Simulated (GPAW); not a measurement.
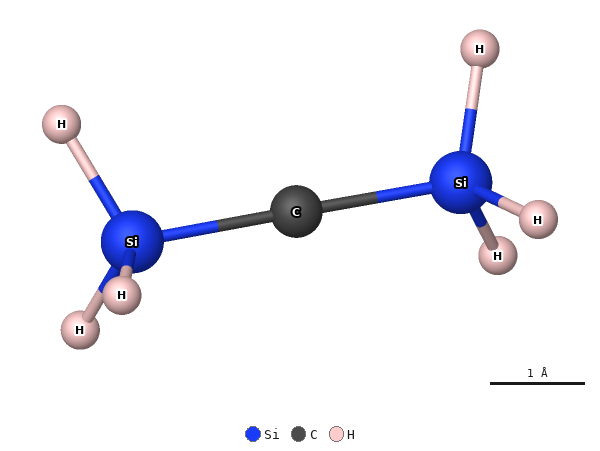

The structure as given in the input (ball-and-stick view, seen at a tilt). Bond lengths as drawn: C–Si 1.83 Å and H–Si 1.47 Å.

# Run report: CH6Si2, property calculation

The run: property calculation of CH6Si2, multiplicity 3, SMILES [SiH3][C][SiH3]. Method and program: LDA (PW92)/real-space grid, UKS, scalar-relativistic datasets (GPAW 26.7.0).

The geometry comes from this level: GFN2-xTB.

## Input file (calc.py)
```python
import numpy as np
from ase.io import read
from ase.units import Debye
from gpaw import GPAW

# Atomic positions
mol = read("gs.xyz")
mol.center(vacuum=4.5)
mol.set_initial_magnetic_moments([0.666667, 0.666667, 0.666667, 0.0, 0.0, 0.0, 0.0, 0.0, 0.0])

# GPAW settings
gpaw_calc = GPAW(mode="fd",
                 h=0.2,
                 xc="LDA",
                 occupations={"name": "fermi-dirac", "width": 0.02, "fixmagmom": True},
                 maxiter=100,
                 symmetry="off",
                 txt="-")
mol.calc = gpaw_calc

energy = mol.get_potential_energy()
print(f"Energy: {energy:.5f} eV")
forces = mol.get_forces()
print("Forces (eV/Ang)")
for symbol, f in zip(mol.symbols, forces):
    print(f'{symbol:2} {f[0]:9.4f} {f[1]:9.4f} {f[2]:9.4f}')
dipole = mol.get_dipole_moment() / Debye
print(f"Dipole: {np.linalg.norm(dipole):.3f} D")
```

## File gs.xyz
```
9

Si    -0.871400     1.227650    -1.033070
C     -0.005490     0.001600     0.007520
Si     0.871940    -1.228000     1.034500
H     -1.921800     0.559260    -1.814420
H      0.082750     1.863300    -1.950070
H     -1.482750     2.257860    -0.183080
H      2.293390    -1.256930     0.666860
H      0.288890    -2.558690     0.819870
H      0.744470    -0.866040     2.451880
```

Launch command:
```bash
python calc.py
```

## What the program printed
```
__  _  _
 | _ |_)|_||  |
 |__||  | ||/\| - 26.7.0

units:  Angstrom and eV
cores:  1
OpenMP: False

Versions:
  Python: 3.12.14
  ASE:    3.29.0
  Numpy:  2.5.5
  Scipy:  1.18.1
  Libxc:  7.0.0

        _gpaw.cpython-312-x86_64-linux-gnu.so

Input parameters:
  mode=FD(),
  h=0.2,
  maxiter=100,
  occupations=Occupations(name='fermi-dirac', width=0.02, fixmagmom=True),
  symmetry=Symmetry(point_group=False, time_reversal=False),
  xc=XC(name='LDA')

Diagonalizing LCAO Hamiltonian
Converting LCAO to fd mode
         .-------------------------------.
        /|                               |
       / |                               |
      /  |                               |
     /   |                               |
    /    |                               |
   /     |                               |
  /      |                               |
 *       |                               |
 |       |                               |
 |       |            H                  |
 |       |        H                      |
 |       |           CSi H               |
 |       |         SH H                  |
 |       |      H                        |
 |       |                               |
 |       .-------------------------------.
 |      /                               /
 |     /                               /
 |    /                               /
 |   /                               /
 |  /                               /
 | /                               /
 |/                               /
 *-------------------------------*

Atoms  # Å, Bohr magnetons
|   | symbol |        x |        y |        z |    initial magnetic moments |
|---|--------|----------|----------|----------|-----------------------------|
| 0 |     Si | 5.550400 | 8.286340 | 5.417000 | ( 0.0000,  0.0000,  0.6667) |
| 1 |      C | 6.416310 | 7.060290 | 6.457590 | ( 0.0000,  0.0000,  0.6667) |
| 2 |     Si | 7.293740 | 5.830690 | 7.484570 | ( 0.0000,  0.0000,  0.6667) |
| 3 |      H | 4.500000 | 7.617950 | 4.635650 | ( 0.0000,  0.0000,  0.0000) |
| 4 |      H | 6.504550 | 8.921990 | 4.500000 | ( 0.0000,  0.0000,  0.0000) |
| 5 |      H | 4.939050 | 9.316550 | 6.266990 | ( 0.0000,  0.0000,  0.0000) |
| 6 |      H | 8.715190 | 5.801760 | 7.116930 | ( 0.0000,  0.0000,  0.0000) |
| 7 |      H | 6.710690 | 4.500000 | 7.269940 | ( 0.0000,  0.0000,  0.0000) |
| 8 |      H | 7.166270 | 6.192650 | 8.901950 | ( 0.0000,  0.0000,  0.0000) |

Unit cell  # Å
| periodic |         x |         y |         z |   lengths |    angles |
|----------|-----------|-----------|-----------|-----------|-----------|
|       no | 13.215190 |  0.000000 |  0.000000 | 13.215190 | 90.000000 |
|       no |  0.000000 | 13.816550 |  0.000000 | 13.816550 | 90.000000 |
|       no |  0.000000 |  0.000000 | 13.401950 | 13.401950 | 90.000000 |

Number of symmetries: 1
Symmetry operations  # r_c * U_cc + t_c -> r_c
|   | kind |            matrix            |
|---|------|------------------------------|
| 0 |  E   |  1, 0, 0,  0, 1, 0,  0, 0, 1 |

BZ-sampling:
  Number of BZ points: 1
  Number of IBZ points: 1

  Monkhorst-Pack size: [1, 1, 1]
  Monkhorst-Pack shift: [0, 0, 0]

K-points  # in reciprocal-cell coordinates
|   |                                coordinates |     weight |
|---|--------------------------------------------|------------|
| 0 | (  0.00000000,   0.00000000,   0.00000000) | 1.00000000 |

Uniform wave function grid shape: (np.int64(67), np.int64(67), np.int64(67))
Spin-components: 2 (collinear spins)
Bands:           17
Projectors:      33
Spin-degeneracy: 1
Datatype:        float64

  Storage: CPU
  Wave functions: 81_807_536 bytes (81_807_536 per core)

Parallelization:
  kpt:    1
  domain: 1
  band:   1

Density:
  Valence electrons: 18.0
  Components: 2
  Grid points: [68 68 68]
  Charge: 0.0  # |e|

Potential:
  Grid points: [68 68 68]

species:
  Si:
    name:    Silicon
    Z:       14.0
    valence: 4
    core:    10
    charge:  0.0  # [|e|]
    file:    Si.LDA.gz
    compensation charges:
      type: gauss
      rc: 0.33  # [Å]
      lmax: 2
    cutoffs:
      filter: 1.86  # [Å]
      core: 2.06  # [Å]
    projectors
    | kind |    occ | energy [eV] | rcut [Å] |
    |------|--------|-------------|----------|
    |   3s |  2.000 |     -10.878 |    1.058 |
    |   3p |  2.000 |      -4.162 |    1.058 |
    |    s |        |      16.334 |    1.058 |
    |    p |        |      23.049 |    1.058 |
    |    d |        |       0.000 |    1.058 |

    Using partial waves for Si as LCAO basis

  C:
    name:    Carbon
    Z:       6.0
    valence: 4
    core:    2
    charge:  0.0  # [|e|]
    file:    C.LDA.gz
    compensation charges:
      type: gauss
      rc: 0.20  # [Å]
      lmax: 2
    cutoffs:
      filter: 1.14  # [Å]
      core: 1.14  # [Å]
    projectors
    | kind |    occ | energy [eV] | rcut [Å] |
    |------|--------|-------------|----------|
    |   2s |  2.000 |     -13.639 |    0.635 |
    |   2p |  2.000 |      -5.414 |    0.635 |
    |    s |        |      13.573 |    0.635 |
    |    p |        |      21.797 |    0.635 |
    |    d |        |       0.000 |    0.635 |

    Using partial waves for C as LCAO basis

  H:
    name:    Hydrogen
    Z:       1.0
    valence: 1
    core:    0
    charge:  0.0  # [|e|]
    file:    H.LDA.gz
    compensation charges:
      type: gauss
      rc: 0.15  # [Å]
      lmax: 2
    cutoffs:
      filter: 0.85  # [Å]
      core: 0.53  # [Å]
    projectors
    | kind |    occ | energy [eV] | rcut [Å] |
    |------|--------|-------------|----------|
    |   1s |  1.000 |      -6.353 |    0.476 |
    |    s |        |      20.858 |    0.476 |
    |    p |        |       0.000 |    0.476 |

    Using partial waves for H as LCAO basis

Reference energy: -16809.002654  # eV

eigensolver:
  PPCG
  Converge bands: occupied
  niter=2

density mixing:
  MSR1-Mixer
  Pratt-step length: 0.05
  Maximum mixing coefficient: 0.75
  Old densities: 10
  SVD Regularization: 0.005
  Good broyden scale: 1.0
  Trust region scale: 1.0
  Backstep threshold: 4.0
  History deletion threshold: 6.0
  Fourier metric: weight=20.0, sigma=0.015

occupation numbers:
  Fixed magnetic moment: 2.000
  Fermi-Dirac:
    width: 0.0200  # eV

FastPoissonSolver using
    Stencil: 6*3+1=19 point O(h^6) finite-difference Laplacian
    FFT axes: []
    FST axes: [np.int64(0), np.int64(1), np.int64(2)]

xc functional:
  name: None
interpolation: tri-quintic # 5. degree polynomial

Initialization done in: 2.734 s

convergence criteria:
- Maximum [total energy] change in last 3 cyles: 0.0005 eV / valence electron
- Maximum integral of absolute [dens]ity change: 0.0001 electrons / valence electron
- Maximum integral of absolute [eigenst]ate change: 4e-08 eV^2 / valence electron
maximum number of iterations: 100

SCF iterations
|iter     |     time |      energy | eigst |  dens |  magmom |
|---------|----------|-------------|-------|-------|---------|
|iter:   1| 00:00:05 |  -40.062273 | +1.15 |       |  +1.9868|
|iter:   2| 00:00:08 |  -39.829273 | +0.03 | -0.42 |  +1.9875|
|iter:   3| 00:00:10 |  -37.680103 | +0.29 | -0.44 |  +1.9968|
|iter:   4| 00:00:13 |  -37.725526 | -0.45 | -1.11 |  +1.9989|
|iter:   5| 00:00:16 |  -37.732267 | -1.41 | -1.46 |  +1.9995|
|iter:   6| 00:00:18 |  -37.735353 | -2.11 | -1.75 |  +2.0000|
|iter:   7| 00:00:21 |  -37.735474c| -2.70 | -2.41 |  +2.0000|
|iter:   8| 00:00:24 |  -37.735509c| -3.55 | -2.79 |  +2.0000|
|iter:   9| 00:00:26 |  -37.735520c| -4.17 | -3.23 |  +2.0000|
|iter:  10| 00:00:29 |  -37.735522c| -4.89 | -3.68 |  +2.0000|
|iter:  11| 00:00:32 |  -37.735522c| -5.53 | -4.21c|  +2.0000|
|iter:  12| 00:00:34 |  -37.735522c| -6.25 | -4.72c|  +2.0000|
|iter:  13| 00:00:37 |  -37.735522c| -6.79 | -5.08c|  +2.0000|
|iter:  14| 00:00:40 |  -37.735522c| -7.49c| -5.58c|  +2.0000|

Converged in 14 steps
SCF loop duration: 36.744 s (2.625 s/step)
Energy contributions relative to reference atoms: (reference = -16809.002654)

Energy contributions:
  Kinetic:          47.479631
  Coulomb:         -48.324098
  Zero:              0.020606
  External:          0.000000
  Xc:              -36.911661
  Entropy:          -0.000000
  Spinorbit:         0.000000
  ----------------------------
  Free energy:     -37.735523
  Extrapolated:    -37.735522

dipole moment: (0.002215, -0.001071, -0.000536)  # |e|*Ang

Total magnetic moment: (0.000000, 0.000000, 2.000001)

Local magnetic moments
|        x |        y |        z |
|----------|----------|----------|
| 0.000000 | 0.000000 | 0.006186 |  # Si   0
| 0.000000 | 0.000000 | 0.528336 |  # C    1
| 0.000000 | 0.000000 | 0.006178 |  # Si   2
| 0.000000 | 0.000000 | 0.017179 |  # H    3
| 0.000000 | 0.000000 | 0.017148 |  # H    4
| 0.000000 | 0.000000 | 0.017036 |  # H    5
| 0.000000 | 0.000000 | 0.017154 |  # H    6
| 0.000000 | 0.000000 | 0.017070 |  # H    7
| 0.000000 | 0.000000 | 0.017051 |  # H    8

Fermi levels: -1.163, -7.895
Eigenvalues  # (at kpt = [0.000, 0.000, 0.000])
| band index |      eig [eV] | occ [0-1] |      eig [eV] | occ [0-1] |
|------------|---------------|-----------|---------------|-----------|
|          0 |       -16.585 |     1.000 |       -15.402 |     1.000 |
|          1 |       -13.929 |     1.000 |       -13.692 |     1.000 |
|          2 |       -11.893 |     1.000 |       -11.308 |     1.000 |
|          3 |        -9.132 |     1.000 |        -8.801 |     1.000 |
|          4 |        -9.130 |     1.000 |        -8.799 |     1.000 |
|          5 |        -8.825 |     1.000 |        -8.525 |     1.000 |
|          6 |        -8.675 |     1.000 |        -8.523 |     1.000 |
|          7 |        -8.674 |     1.000 |        -8.185 |     1.000 |
|          8 |        -5.821 |     1.000 |        -4.136 |     0.000 |
|          9 |        -5.821 |     1.000 |        -4.136 |     0.000 |
|         10 |        -0.873 |     0.000 |        -0.688 |     0.000 |
|         11 |        -0.492 |     0.000 |        -0.336 |     0.000 |
|         12 |         0.123 |     0.000 |         0.197 |     0.000 |
|         13 |         0.174 |     0.000 |         0.333 |     0.000 |
|         14 |         0.183 |     0.000 |         0.342 |     0.000 |
|         15 |         0.295 |     0.000 |         0.413 |     0.000 |
|         16 |         0.301 |     0.000 |         0.420 |     0.000 |

Gap: 3.264 eV
Transition (v -> c):
  (s=1, k=0, n=9, [0.00, 0.00, 0.00]) -> (s=0, k=0, n=10, [0.00, 0.00, 0.00])
No difference between direct/indirect transitions
vacuum-level: 0.000  # V
Energy: -37.73552 eV

Forces  # eV/Ang
|        x |        y |        z |
|----------|----------|----------|
|  0.51182 | -0.76240 |  0.63809 |  # Si   0
|  0.01515 | -0.00188 | -0.01728 |  # C    1
| -0.54887 |  0.76084 | -0.63729 |  # Si   2
| -0.38600 | -0.20639 | -0.29270 |  # H    3
|  0.33978 |  0.25210 | -0.37138 |  # H    4
| -0.23982 |  0.38182 |  0.27873 |  # H    5
|  0.52878 | -0.03710 | -0.10605 |  # H    6
| -0.19625 | -0.50244 | -0.05986 |  # H    7
| -0.03443 |  0.10193 |  0.55759 |  # H    8

Force computation time: 0.085  # s
Forces (eV/Ang)
Si    0.5118   -0.7624    0.6381
C     0.0151   -0.0019   -0.0173
Si   -0.5489    0.7608   -0.6373
H    -0.3860   -0.2064   -0.2927
H     0.3398    0.2521   -0.3714
H    -0.2398    0.3818    0.2787
H     0.5288   -0.0371   -0.1060
H    -0.1962   -0.5024   -0.0599
H    -0.0344    0.1019    0.5576
Dipole: 0.012 D
```

## Results in brief

```json
{"quantity": "outcome", "value": "converged"}
{"quantity": "energy relative to the program's reference atoms", "value": "−37.7355 eV"}
{"quantity": "largest force", "value": "1.134 eV/Å"}
{"quantity": "dipole moment", "value": "0.01 D"}
{"quantity": "hardware", "value": "1 thread of Intel Xeon (Granite Rapids), 12 GiB of memory available, shared host"}
{"quantity": "wall time", "value": "40 s"}
{"quantity": "peak memory", "value": "1 GiB"}
```
